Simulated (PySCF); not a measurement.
**NMR shielding calculation, with input and output: C₄H₃F₃**

The run: NMR shielding calculation of C₄H₃F₃, SMILES C#C[C@@H](F)C(F)F. Method and program: GIAO PBE0/pcSseg-1 NMR shielding, non-relativistic, gas phase (PySCF 2.14.0).

The geometry comes from this level: PBE0-D3(BJ)/def2-SVP. Figures and captions count atoms from 1; the log counts them from 0 in places.

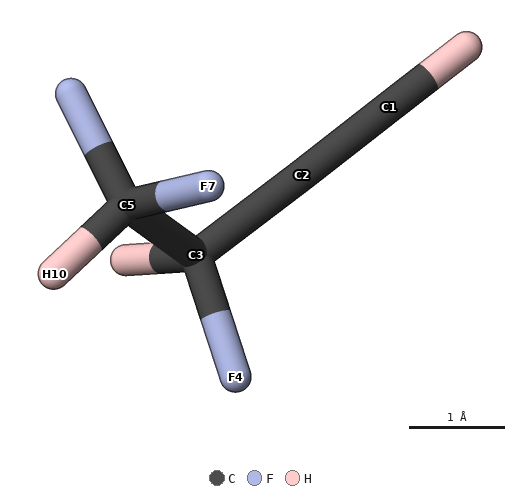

The structure as given in the input (stick view, seen at a tilt; atoms are numbered from 1 in the order of the input). Bond lengths as drawn: C–C 1.21 to 1.53 Å, C–F 1.34 to 1.37 Å and C–H 1.07 to 1.10 Å.

Results in brief:

| quantity | value |
| --- | --- |
| outcome | converged |
| total energy | −453.162875 hartree |
| HOMO | −8.46 eV |
| LUMO | −0.14 eV |
| dipole moment | 1.40 D |
| isotropic shielding, C | 69.2 to 107.0 ppm |
| isotropic shielding, F | 318.4 to 395.7 ppm |
| isotropic shielding, H | 25.4 to 28.6 ppm |
| hardware | 1 CPU thread, shared host |
| wall time | 28 s |
| peak memory | 0.65 GiB |

Input:
```
{"job": {"kind": "nmr", "xc": "PBE0", "basis": "pcSseg-1", "pop": false}, "charge": 0, "multiplicity": 1}
C      2.197444     0.708707     0.029943
C      1.164678     0.107874    -0.152052
C     -0.083970    -0.604766    -0.392270
F     -0.033095    -1.885294     0.095980
C     -1.285447     0.081907     0.252109
F     -1.480865     1.273136    -0.342708
F     -1.068638     0.284809     1.559349
H      3.115430     1.241865     0.199170
H     -0.277357    -0.652113    -1.479078
H     -2.189750    -0.541339     0.133879
```

The first line tells a small driver script what to run in PySCF; the rest is the geometry in Å.

Launch command:
```bash
OMP_NUM_THREADS=1 python <driver script> task.json out
```

The program's output:
```
coarse grid: 9464 points
cycle   1  E = -452.9842037399  dE =  1.028e+00  |g| = 8.268e-01  |ddm| = 2.934e+00
cycle   2  E = -452.8586847614  dE =  1.255e-01  |g| = 1.231e+00  |ddm| = 1.410e+00
cycle   3  E = -453.0966950157  dE = -2.380e-01  |g| = 1.308e-01  |ddm| = 8.543e-01
cycle   4  E = -453.0985450273  dE = -1.850e-03  |g| = 9.870e-02  |ddm| = 1.491e-01
cycle   5  E = -453.1008543346  dE = -2.309e-03  |g| = 1.613e-02  |ddm| = 6.435e-02
cycle   6  E = -453.1009106015  dE = -5.627e-05  |g| = 3.940e-03  |ddm| = 1.643e-02
cycle   7  E = -453.1009138485  dE = -3.247e-06  |g| = 1.272e-03  |ddm| = 3.727e-03
final grid: 95760 points
cycle   8  E = -453.1628663024  dE = -3.871e-05  |g| = 6.682e-03  |ddm| = 3.413e-02
cycle   9  E = -453.1628594808  dE =  6.822e-06  |g| = 9.674e-03  |ddm| = 1.150e-02
cycle  10  E = -453.1628746580  dE = -1.518e-05  |g| = 9.936e-04  |ddm| = 6.266e-03
cycle  11  E = -453.1628748008  dE = -1.428e-07  |g| = 5.887e-04  |ddm| = 9.942e-04
cycle  12  E = -453.1628748815  dE = -8.067e-08  |g| = 1.621e-04  |ddm| = 4.530e-04
cycle  13  E = -453.1628748874  dE = -5.891e-09  |g| = 1.972e-05  |ddm| = 1.320e-04
cycle  14  E = -453.1628748874  dE = -3.956e-11  |g| = 1.128e-05  |ddm| = 2.146e-05
```

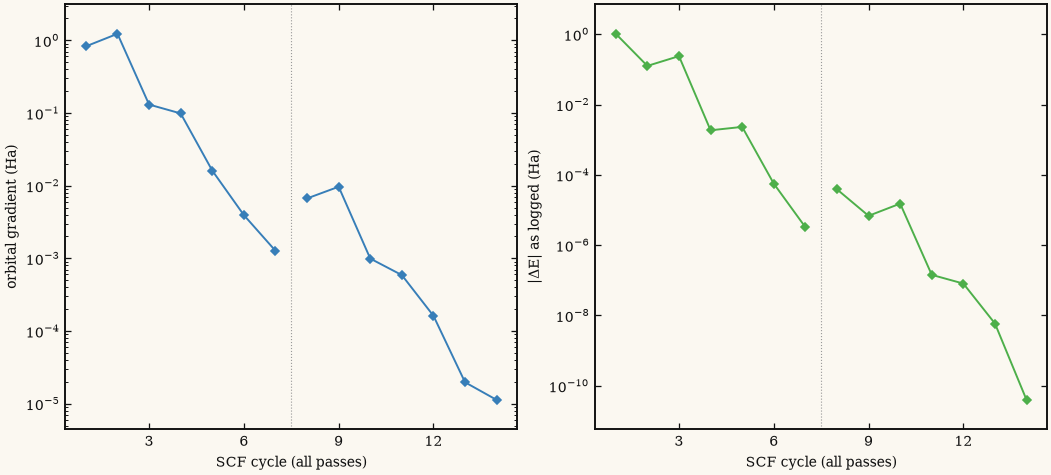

Convergence of the self-consistent field: orbital gradient and size of the energy change against the SCF cycle. The dotted line marks the change from a coarse to the final integration grid. The first 7 cycles use a coarse grid, the final grid takes over at cycle 8, and the field converges after 14 cycles in all.

```
converged SCF energy = -453.1628748874

GIAO shielding tensors (ppm)
atom      isotropic    diamagn.    paramagn.     s11        s22        s33       span
  0 C       96.835     256.801    -159.966     22.349     30.593    237.563    215.214
  1 C      106.959     262.409    -155.451     11.636     12.798    296.442    284.806
  2 C      102.703     240.302    -137.600     80.422     85.661    142.025     61.603
  3 F      395.673     470.821     -75.148    354.151    392.239    440.628     86.477
  4 C       69.192     237.705    -168.513     54.483     71.237     81.855     27.371
  5 F      318.364     472.623    -154.259    227.859    326.934    400.300    172.441
  6 F      324.419     472.704    -148.285    234.506    343.550    395.202    160.696
  7 H       28.617      32.077      -3.460     23.892     24.149     37.810     13.918
  8 H       26.326      26.816      -0.490     23.435     26.117     29.426      5.990
  9 H       25.444      26.730      -1.286     22.875     24.343     29.114      6.238
```

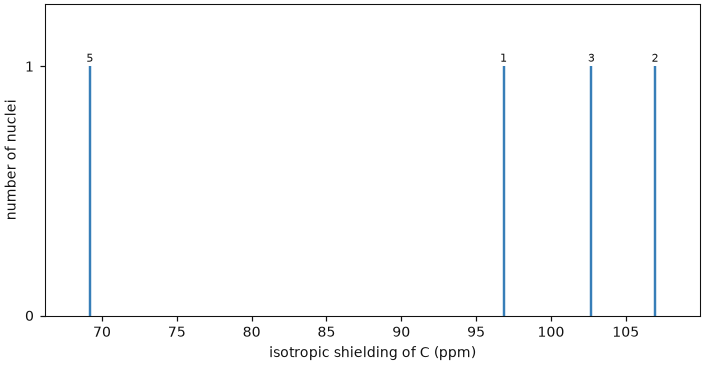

Isotropic shieldings of the carbon nuclei in this fixed geometry, labelled by atom number; shielding grows to the right, so chemical shift grows to the left. The least shielded is C5 (69.2 ppm), the most shielded C2 (107.0 ppm).

Hardware used: one thread of Intel Xeon at 2.5 GHz. The machine was shared with other jobs.
